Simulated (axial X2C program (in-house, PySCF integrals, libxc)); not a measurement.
Relativistic diatomic calculation for AtFe⁺

AtFe⁺, single determinant with Ω = 1. Computed at this level: PBE0, two-component X2C with atomic mean-field Coulomb and Gaunt terms, At dyall-cv3z, Fe dyall-cv3z (cores contracted) (axial X2C program (in-house, PySCF integrals, libxc)).

### Key numbers

- outcome: converged
- bond length rₑ: 2.561 Å
- ωₑ: 217.9 cm⁻¹
- energy at the minimum: −24156.58437 hartree
- depth below the fragments: 1.55 eV
- hardware: 1 thread of Intel Xeon @ 2.90GHz (Ice Lake), 64 GiB of memory available, shared host
- wall time: 12 s

### Remarks

Caveats: 5 of the 10 points asked for were kept.

### Input file
```
{"zs": [85, 26], "q": 1, "bas": ["dyall-cv3z", "dyall-cv3z"], "levels": ["PBE0", "HF", "TPSSh"], "cc": true, "r0": 2.63, "thr": -1.0, "nmax": 90, "npts": 10, "nst": 2, "ntry": 6}
```

The line is the task of a batch: nuclear charges, charge, bases, the levels to run, a first guess of the distance and further settings. This report covers PBE0 with spin-orbit coupling. The log is that of the reference distance 2.57 Å.

The run was one of a batch that the task file lists, launched with:
```bash
python <driver script> task.json out
```

### Log
```
two-component X2C + atomic mean field  PBE0
basis functions 256  fitting functions 1417  grid points 5802
iter        total energy     max residual
   1     -24155.914952866     1.96e+01
   2     -24156.583097662     1.19e-02
   3     -24156.582345497     2.13e-02
   4     -24156.584232499     2.92e-03
   5     -24156.584319267     2.23e-03
   6     -24156.584354592     2.09e-04
   7     -24156.584355154     1.72e-04
   8     -24156.584355307     6.54e-05
   9     -24156.584355386     2.26e-05
  10     -24156.584355424     1.64e-05
  11     -24156.584355432     3.94e-06
  12     -24156.584355433     1.83e-06
converged
one-electron -33848.92725659  Coulomb 9737.56135719  exact exchange -117.38255065  xc functional -359.57002180  nuclear repulsion 455.05122029  atomic mean-field constant -23.31710387
```

### The points of the curve

| R (Å) | E (hartree) | dipole (D; origin at the first atom, positive when the second is positive) | highest filled (eV) | lowest empty (eV) |
| --- | --- | --- | --- | --- |
| 2.416 | −24156.580626 | 10.05 | −11.51 | −9.59 |
| 2.493 | −24156.583637 | 10.36 | −11.47 | −9.59 |
| 2.570 | −24156.584355 | 10.63 | −11.43 | −9.59 |
| 2.660 | −24156.583175 | 10.91 | −11.38 | −9.59 |
| 2.750 | −24156.580546 | 11.15 | −11.34 | −9.58 |

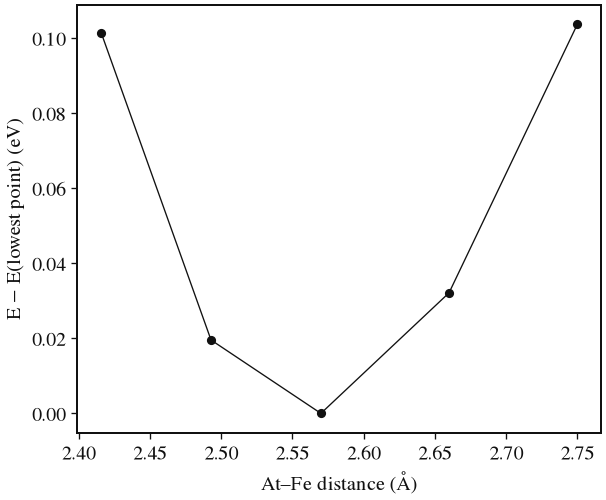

Energy at 5 bond lengths, for one set of occupations held fixed; the line joins the points. A polynomial of degree 3 through 5 points gives rₑ = 2.561 Å, ωₑ = 217.9 cm⁻¹ and Bₑ = 0.05819 cm⁻¹. The minimum lies 1.55 eV below At + Fe⁺, each computed as one determinant at the same level.

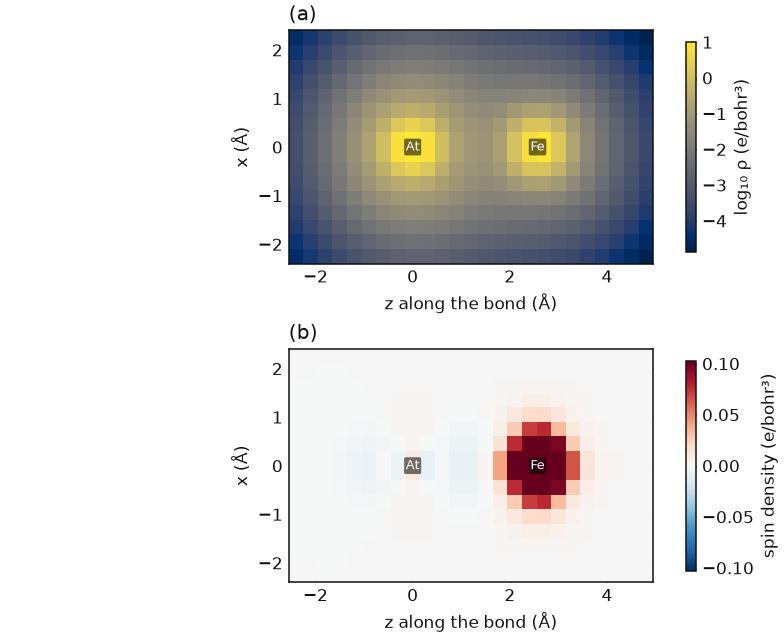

(a) electron density on a logarithmic scale; (b) spin density, in a plane that holds the axis, at 2.57 Å, on points 0.3 Å apart (one half computed, the other mirrored); the structure near the nuclei is finer than these points.

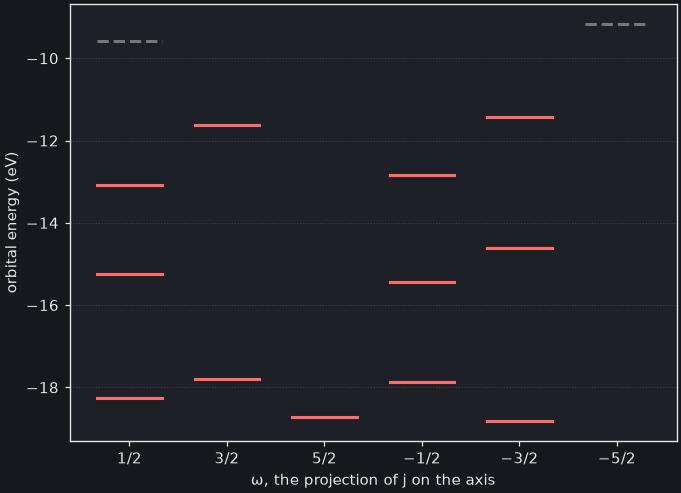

Orbital energies near the frontier at 2.57 Å, filled (solid) and empty (dashed). The highest filled spinor (−3/2; 86 % At p, 7 % Fe d) lies at −11.43 eV, the lowest empty one (1/2; 85 % Fe d, 7 % Fe s) at −9.59 eV.
